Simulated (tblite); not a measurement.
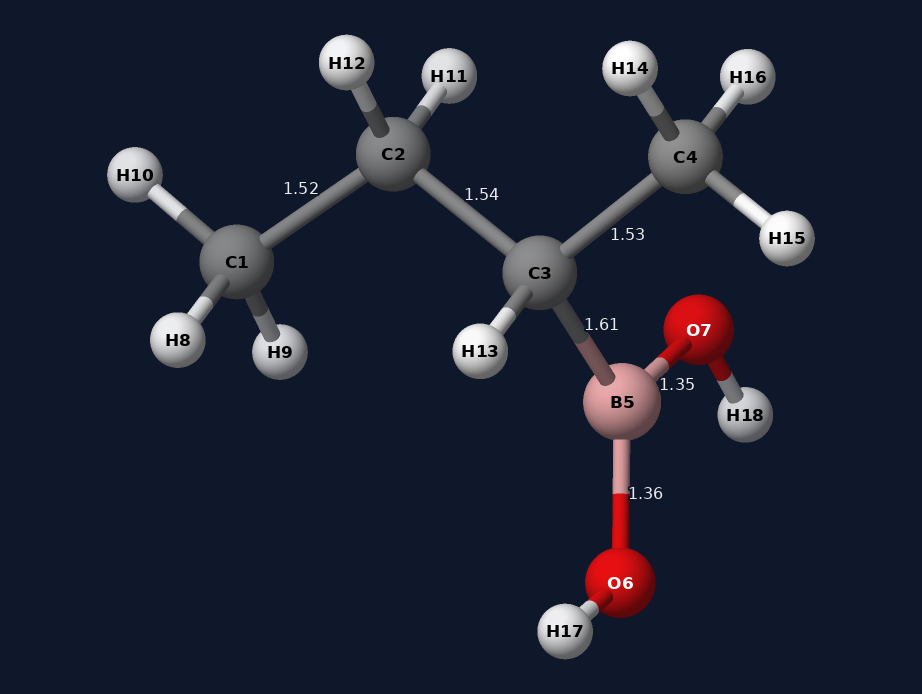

Bond lengths are marked in Å; every bond is drawn as one stick. The computed structure is the end point of a GFN2-xTB optimisation. A GFN2-xTB frequency run at this geometry shows a minimum.

Question: Assign a bond order to each marked bond.

Answer: C1–C2 single; C2–C3 single; C3–C4 single; C3–B5 single; B5–O6 single; B5–O7 single.

Question: Give the structure as SMILES.

Answer: CC[C@H](C)B(O)O

Cost: the GFN2-xTB harmonic vibrations run behind this (18 atoms in its input) took 0.82 s (wall time) on one thread of Arm Neoverse N1, with a peak memory of 0.18 GiB. The host was shared with other jobs, which can slow a run.
